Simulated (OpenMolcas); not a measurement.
# Excited-state calculation, with input and output: CH4Zn (part 1 of 2)

CH4Zn, SMILES [H][Zn][CH3], computed with CASPT2/ANO-RCC-VTZP, DKH2 (OpenMolcas 26.06).

Some settings of this run were made unusual or wrong on purpose. The geometry comes from this level: GFN2-xTB.

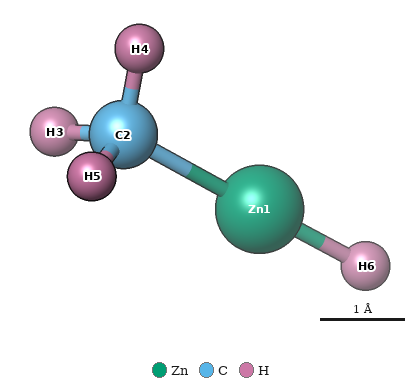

Fig. 1: The structure (ball-and-stick view, seen at a tilt; atoms are numbered from 1 in the order of the input). Sticks mark near contacts. Bond lengths as drawn: C–H 1.09 Å, C–Zn 2.01 Å and H–Zn 1.54 Å.

**Input**
```
>>> EXPORT MOLCAS_PRINT=2
&GATEWAY
Coord
6
angstrom
Zn      -0.013990       0.012770      -1.289600
C        0.002130       0.000530       0.717490
H       -0.435830       0.896670       1.149410
H        1.008440      -0.071050       1.121990
H       -0.552070      -0.838390       1.131540
H       -0.008670      -0.000540      -2.830840
Basis
ANO-RCC-VTZP
Group
NoSym
RICD
&SEWARD
&RASSCF
FileOrb
$CurrDir/step2.RasOrb
Spin
1
Nactel
2 0 0
Inactive
19
Ras2
2
CIRoot
2 2 1
OrbListing
Nothing
&CASPT2
Multistate
all
IPEA
3
```

Machine: 1 thread of Arm Neoverse V2, 24 GiB of memory available, shared host.

Launch command:
```bash
export MOLCAS_MEM=1860
pymolcas step5.input > step5.log
```

**Log**
```
--- Start Module: gateway ---

                                              &GATEWAY

                       available to each process: 1.9 GB of memory, 1 thread

++    Symmetry information:
      ---------------------

                    Character Table for C1

                             E
                    a        1  x, y, xy, Rz, z, xz, Ry, yz, Rx, I
--

++    Basis set information:
      ----------------------

      Basis set label: ZN.ANO-RCC...6S5P3D2F1G.

      Electronic valence basis set:
      ------------------
      Associated Effective Charge  30.000000 au
      Associated Actual Charge     30.000000 au
      Nuclear Model: Point charge

      Shell  nPrim  nBasis  Cartesian Spherical Contaminant
         s      21       6        X
         p      15       5        X
         d      10       3                 X
         f       6       2                 X
         g       4       1                 X

      Basis set label: C.ANO-RCC...4S3P2D1F.

      Electronic valence basis set:
      ------------------
      Associated Effective Charge   6.000000 au
      Associated Actual Charge      6.000000 au
      Nuclear Model: Point charge

      Shell  nPrim  nBasis  Cartesian Spherical Contaminant
         s      14       4        X
         p       9       3        X
         d       4       2                 X
         f       3       1                 X

      Basis set label: H.ANO-RCC...3S2P1D.

      Electronic valence basis set:
      ------------------
      Associated Effective Charge   1.000000 au
      Associated Actual Charge      1.000000 au
      Nuclear Model: Point charge

      Shell  nPrim  nBasis  Cartesian Spherical Contaminant
         s       8       3        X
         p       4       2        X
         d       3       1                 X
--

++    Molecular structure info:
      -------------------------

                    ************************************************
                    **** Cartesian Coordinates / bohr, angstrom ****
                    ************************************************

     Center  Label                x              y              z                     x              y              z
        1      ZN1             -0.026437       0.024132      -2.436991             -0.013990       0.012770      -1.289600
        2      C2               0.004025       0.001002       1.355860              0.002130       0.000530       0.717490
        3      H3              -0.823599       1.694461       2.172070             -0.435830       0.896670       1.149410
        4      H4               1.905675      -0.134265       2.120254              1.008440      -0.071050       1.121990
        5      H5              -1.043261      -1.584327       2.138301             -0.552070      -0.838390       1.131540
        6      H6              -0.016384      -0.001020      -5.349512             -0.008670      -0.000540      -2.830840

                    ***************************************
                    *    InterNuclear Distances / bohr    *
                    ***************************************

               1 ZN1           2 C2            3 H3            4 H4            5 H5            6 H6
    1 ZN1      0.000000
    2 C2       3.793043        0.000000
    3 H3       4.966781        2.054012        0.000000
    4 H4       4.952437        2.053989        3.285706        0.000000
    5 H5       4.955236        2.054821        3.286312        3.286219        0.000000
    6 H6       2.912647        6.705403        7.752448        7.714238        7.721961        0.000000

                    *******************************************
                    *    InterNuclear Distances / angstrom    *
                    *******************************************

               1 ZN1           2 C2            3 H3            4 H4            5 H5            6 H6
    1 ZN1      0.000000
    2 C2       2.007192        0.000000
    3 H3       2.628307        1.086936        0.000000
    4 H4       2.620717        1.086924        1.738721        0.000000
    5 H5       2.622198        1.087365        1.739041        1.738992        0.000000
    6 H6       1.541307        3.548347        4.102419        4.082199        4.086286        0.000000

                    **************************************
                    *    Valence Bond Angles / degree    *
                    **************************************
                          Atom centers                 Phi
                      3 H3       2 C2       4 H4       106.23
                      3 H3       2 C2       5 H5       106.23
                      4 H4       2 C2       5 H5       106.22
--

            Nuclear Potential Energy             86.86524800 au

--- Stop Module: gateway /rc=_RC_ALL_IS_WELL_ ---
--- Module gateway spent 4 seconds ---

--- Start Module: seward ---

                                              &SEWARD

                       available to each process: 1.9 GB of memory, 1 thread

               SEWARD will generate:
                  Multipole Moment integrals up to order  2
                  Kinetic Energy integrals
                  Nuclear Attraction integrals (point charge)
                  One-Electron Hamiltonian integrals
                  Velocity integrals
                  Relativistic Douglas-Kroll-Hess integrals:
                    - Parametrization         : EXP
                    - DKH order of Hamiltonian: 2
                    - DKH order of Properties : 0
                         - multipole moment operators
                         - electric potential operators
                         - contact operators
                  Orbital angular momentum around ( -0.0203   0.0191  -1.7313 )
                  Velocity quadrupole around ( -0.0203   0.0191  -1.7313 )
                  Atomic mean-field integrals
                  RI decomposed two-electron repulsion integrals stored Cholesky style
                   - acCD auxiliary basis
                   - CD Threshold:   1.00E-04

                   Integrals are discarded if absolute value <: 1.00E-14
                   Integral cutoff threshold is set to       <: 1.00E-16

            Nuclear Potential Energy             86.86524800 au

      Basis set specifications :
      Symmetry species         a
      Basis functions          145

--- Stop Module: seward /rc=_RC_ALL_IS_WELL_ ---
--- Module seward spent 7 seconds ---

--- Start Module: rasscf ---

                                              &RASSCF

                       available to each process: 1.9 GB of memory, 1 thread

      Header of the ONEINT file:
      --------------------------

      OrdInt status: non-squared

      Cartesian coordinates in angstrom:
      -----------------------------------------------------
      No.  Label        X            Y            Z
      -----------------------------------------------------
       1   ZN1       -0.01399000   0.01277000  -1.28960000
       2   C2         0.00213000   0.00053000   0.71749000
       3   H3        -0.43583000   0.89667000   1.14941000
       4   H4         1.00844000  -0.07105000   1.12199000
       5   H5        -0.55207000  -0.83839000   1.13154000
       6   H6        -0.00867000  -0.00054000  -2.83084000
      -----------------------------------------------------
      Nuclear repulsion energy =   86.86524800

++    Wave function specifications:
      -----------------------------

      Number of closed shell electrons          38
      Number of electrons in active shells       2
      Max number of holes in RAS1 space          0
      Max nr of electrons in RAS3 space          0
      Number of inactive orbitals               19
      Number of active orbitals                  2
      Number of secondary orbitals             124
      Spin quantum number                      0.0
      State symmetry                             1
--

++    Orbital specifications:
      -----------------------

      Symmetry species                           1
                                                 a
      Frozen orbitals                            0
      Inactive orbitals                         19
      Active orbitals                            2
      RAS1 orbitals                              0
      RAS2 orbitals                              2
      RAS3 orbitals                              0
      Secondary orbitals                       124
      Deleted orbitals                           0
      Number of basis functions                145
--

++    CI expansion specifications:
      ----------------------------

      Number of CSFs                             3
      Number of spin combinations                3
      Number of determinants                     4
      Number of root(s) required                 2
      Root chosen for geometry opt.              2
      CI roots used                              1     2
      weights                                0.500 0.500
      highest root included in the CI            2
      max. size of the explicit Hamiltonian      3
--

++    Optimization specifications:
      ----------------------------

      RASSCF algorithm: LK RI/DF
      Maximum number of macro iterations       200
      Maximum number of SX iterations          100
      Threshold for RASSCF energy            1.000E-08
      Threshold for max MO rotation          1.000E-01
      Threshold for max BLB element          1.000E-04
      Level shift parameter                  5.000E-01
      Make Quasi-Newton update
--

      The MO-coefficients are taken from the file:
      step2.RasOrb
      Title: RASSCF average (pseudo-natural) orbitals

      Total molecular charge    0.00

      ************************************************************************************************************************
      *                                            Wave function control section                                             *
      ************************************************************************************************************************

                                         RASSCF iterations: Energy and convergence statistics
                                         ----------------------------------------------------

          iter iter root      energy       change     param      element    value   shift minimum  type update hh:mm:ss
 Nr of preliminary CI iterations:   1
      Total energies have been shifted. Add                -1000.00 au
        1   1    2    0  -834.30903404    0.00E+00  -5.22E-06   18  30 1  1.97E-06   0.30   0.00    SX    NO    0:00:01
        2   1    2    0  -834.30903404   -1.53E-10  -5.23E-06   21  23 1 -1.36E-06   0.30   0.00    SX    NO    0:00:00
        3   1    2    0  -834.30903404   -3.21E-11  -5.23E-06   21  23 1 -1.36E-06   0.30   0.00    SX    NO    0:00:00
        4   1    2    0  -834.30903404   -4.07E-11  -5.23E-06   21  23 1 -1.36E-06   0.30   0.00    SX    NO    0:00:00
      Convergence after  4 iterations
        5   1    2    0  -834.30903404   -3.50E-11  -5.23E-06   21  23 1 -1.36E-06   0.30   0.00    SX    NO    0:00:00

      ************************************************************************************************************************
                                                      Wave function printout:
                       occupation of active orbitals, and spin coupling of open shells (u,d: Spin up or down)
      ************************************************************************************************************************

      Note: transformation to natural orbitals
      has been made, which may change the order of the CSFs.

      printout of CI-coefficients larger than  0.05 for root  1
      energy=   -1834.418883
      conf/sym  11     Coeff  Weight
             1  20   0.99993 0.99985

      printout of CI-coefficients larger than  0.05 for root  2
      energy=   -1834.199185
      conf/sym  11     Coeff  Weight
             2  ud   0.99996 0.99993

      Natural orbitals and occupation numbers for root  1
      sym 1:   1.999845   0.000155

      Natural orbitals and occupation numbers for root  2
      sym 1:   1.011868   0.988132

      ************************************************************************************************************************
      *                                                    Final results                                                     *
      ************************************************************************************************************************

++    Final optimization conditions:
      ------------------------------

      Average CI energy                           -1834.30903404
      RASSCF energy for state  2                  -1834.19918515
      Super-CI energy                                -0.00000000
      RASSCF energy change                           -0.00000000
      Max change in MO coefficients              -5.753E-06
      Max non-diagonal density matrix element    -5.227E-06
      Maximum BLB matrix element                 -1.355E-06
      (orbital pair  21,  23 in symmetry   1)
      Norm of electronic gradient            1.617E-01
--

      Final state energy(ies):
      ------------------------

::    RASSCF root number  1 Total energy:  -1834.41888294
::    RASSCF root number  2 Total energy:  -1834.19918515
      Von Neumann Entropy (Root   1) =  0.00117

      Mulliken population analysis for root number:  1
      -----------------------------------------------

++    Molecular charges:
      ------------------

      Mulliken charges per centre
      ---------------------------

                ZN1     C2      H3      H4      H5      H6
      Total   29.1934  6.9061  0.8592  0.8634  0.8639  1.3140

      N-E      0.8066 -0.9061  0.1408  0.1366  0.1361 -0.3140

      Total electronic charge=   40.000000

      Total            charge=   -0.000000
--

      Expectation values of various properties for root number:  1
      -----------------------------------------------------------

++    Molecular properties:
      ---------------------
```

Run time: the OpenMolcas run behind this (6 atoms in its input) took 28 s (wall time) on one thread of Arm Neoverse V2. The machine was shared with other jobs.
